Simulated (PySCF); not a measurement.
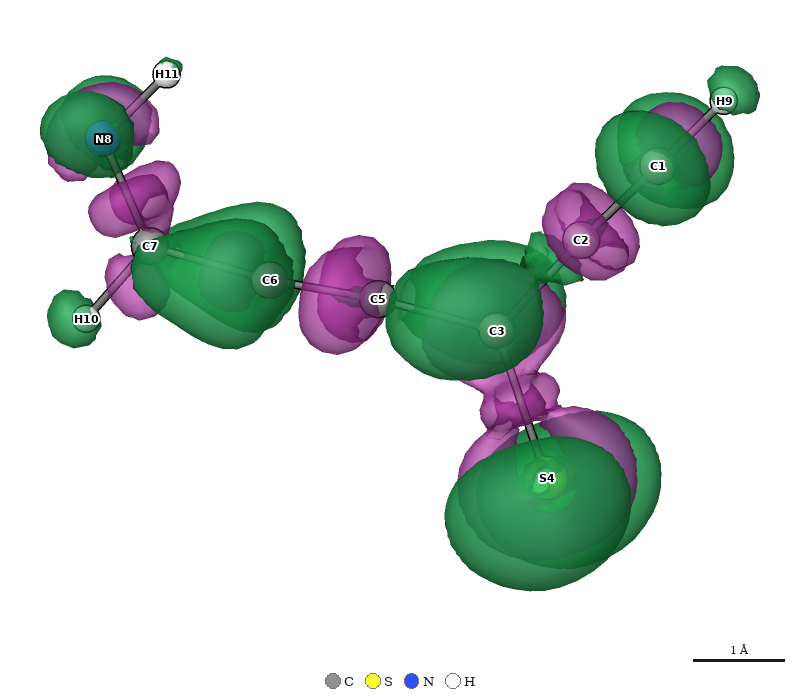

*C6H3NS, charge −1, doublet, SMILES `C#C[C]([S-])C#CC=N`. Fukui function f⁻ = ρ(N) − ρ(N−1) at fixed geometry, surfaces at ±0.02 e/Å³ (green positive, purple negative).*

Method: HF/6-31+G*; geometry: GFN2-xTB; program: PySCF. No frequency check shows the geometry to be a minimum. GFN2-xTB doesn't know the spin state, so this open-shell geometry is rough.

Coordinates in Å:

```
C1      -2.1474   -2.2975    0.0000
C2      -1.5806   -1.2324    0.0000
C3      -0.9922    0.0382    0.0000
S4      -2.0074    1.4202    0.0000
C5       0.3732    0.1407    0.0000
C6       1.5855    0.3374    0.0000
C7       2.9659    0.4172    0.0000
N8       3.8225   -0.5523    0.0000
H9      -2.6248   -3.2323    0.0000
H10      3.3979    1.4201    0.0000
H11      3.3621   -1.4659    0.0000
```

> On which atoms does the density change most on removal of an electron?

f⁻ (Hirshfeld-condensed) is largest on S4 (0.40); the vertical detachment energy is 2.31 eV (to the singlet neutral species, which needn't be its lowest state). Condensed values hint at sites of electrophilic attack but needn't mark the atom that reacts. Orbital relaxation makes it negative in places (0.32 e in all).

| atom | f⁻ | charge |
| --- | --- | --- |
| C1 | +0.14 | −0.17 |
| C2 | +0.02 | −0.09 |
| C3 | +0.13 | −0.09 |
| S4 | +0.40 | −0.46 |
| C5 | +0.02 | −0.07 |
| C6 | +0.10 | −0.12 |
| C7 | +0.05 | +0.03 |
| N8 | +0.07 | −0.29 |
| H9 | +0.04 | +0.08 |
| H10 | +0.03 | +0.06 |
| H11 | +0.02 | +0.12 |

Run time: 25 s on 1 thread of Intel(R) Xeon(R) Processor @ 2.50GHz (Skylake/Cascade Lake), with other jobs on the host, peak memory 0.32 GiB.
